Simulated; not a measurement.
## Abstraction of H: CHF2I + C2H2N → CIF2 + C2H3N

Species: CHF2I (difluoroiodomethane) `FC(F)I`, singlet; C2H2N `[CH2]C#N`, doublet; CIF2 `F[C](F)I`, doublet; C2H3N (acetonitrile) `CC#N`, singlet. A radical takes H: the energy is the difference in strength between two C–H bonds in different surroundings.

Shapes, held fixed at every level: PBE0-D4/def2-TZVP. Programs: an electronic-structure code. The zero-point and thermal change to 298 K, harmonic and unscaled (PBE0-D4/def2-TZVP), is +3.4 kJ/mol.

```csv
level,kind,ΔH(298 K) (kJ/mol),core time (sum over the molecules)
HF/def2-TZVPP,Hartree–Fock,+25.7,–
SPW92/def2-TZVPP,LDA,+3.9,5.2 s
PBE-D4/def2-TZVPP,GGA,+7.2,11 s
r2SCAN-D4/def2-TZVPP,meta-GGA,+13.7,22 s
B3LYP-D4/def2-TZVPP,global hybrid,+11.9,16 s
PBE0-D4/def2-TZVPP,global hybrid,+9.3,13 s
wB97M-V/def2-TZVPP,range-separated hybrid,+9.7,44 s
B2PLYP/def2-TZVPP,double hybrid,+6.5,23 s
```

B2PLYP/def2-TZVPP gives ΔH(298 K) = +6.5 kJ/mol; the levels span +3.9 to +25.7. The median of the levels is +9.5. No measured value is set beside it here. Spin contamination: C2H2N (⟨S²⟩ up to 0.93). Open shells run unrestricted unless RO is named. For atoms past krypton def2 sets carry core potentials with scalar relativity. Correlated rows may include outer-core shells of I, which these sets cover unevenly. Core time is wall time times threads, on shared x86 and Arm servers, and rough.

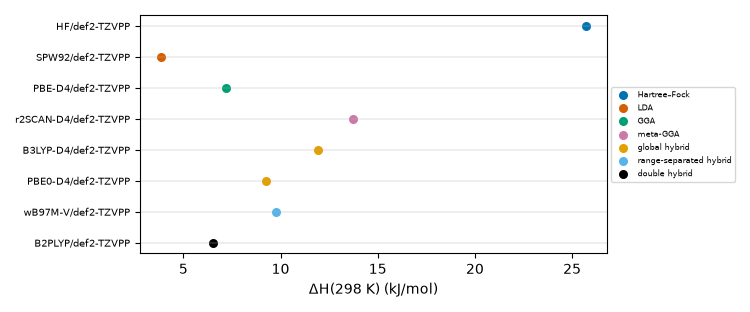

The values of the table, level by level.

Cost: 36 timed runs behind this (inputs of 4 to 6 atoms) took 0.25 s to 2.5 min of wall time each (median 2.3 s), on 2 to 4 threads of Intel Xeon Platinum 8488C (where recorded). Among them: PBE-D4/def2-TZVPP single point (4 runs), 0.45 to 2 s each; PBE0-D4/def2-TZVP vibrational analysis (4 runs), 12 to 56 s each. Each time covers all that its run computed. Some hosts were shared, so the times are rough. The program was a development build.
